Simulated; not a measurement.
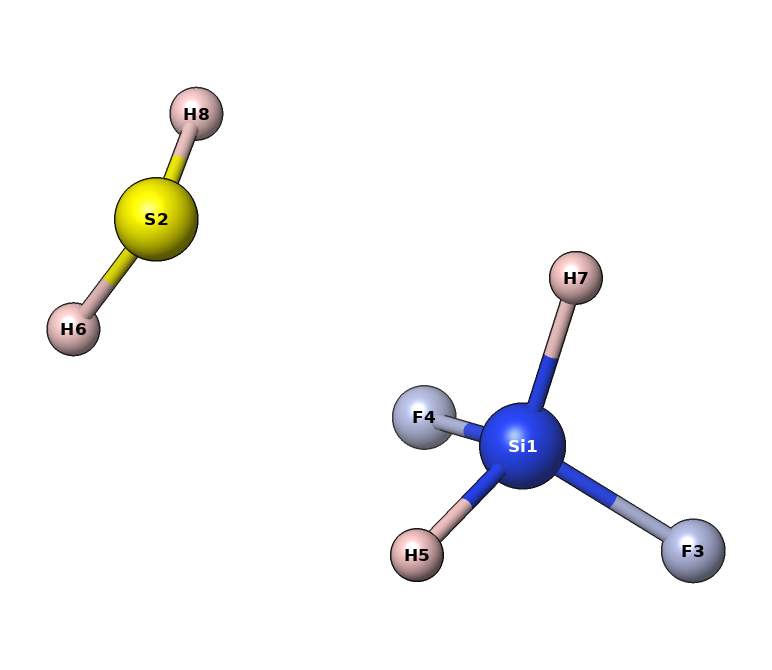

Atoms carry their numbers in the input. Computed geometry: PBE0-D4/def2-TZVP optimisation.

Question: Describe the coordination of atom 1.

Answer: Si1 has 4 neighbours (F3 at 1.59, F4 at 1.59, H5 at 1.47, H7 at 1.47 Å); the arrangement is tetrahedral.

Question: What is the geometry at S2?

Answer: S2 has 2 neighbours (H6 at 1.34, H8 at 1.34 Å); the arrangement is bent.

Cost: the PBE0-D4/def2-TZVP run behind this (8 atoms in its input) needed 2 min of wall time on 4 threads of Arm Neoverse V2. The host was shared, so the time is rough. The program was a development build.
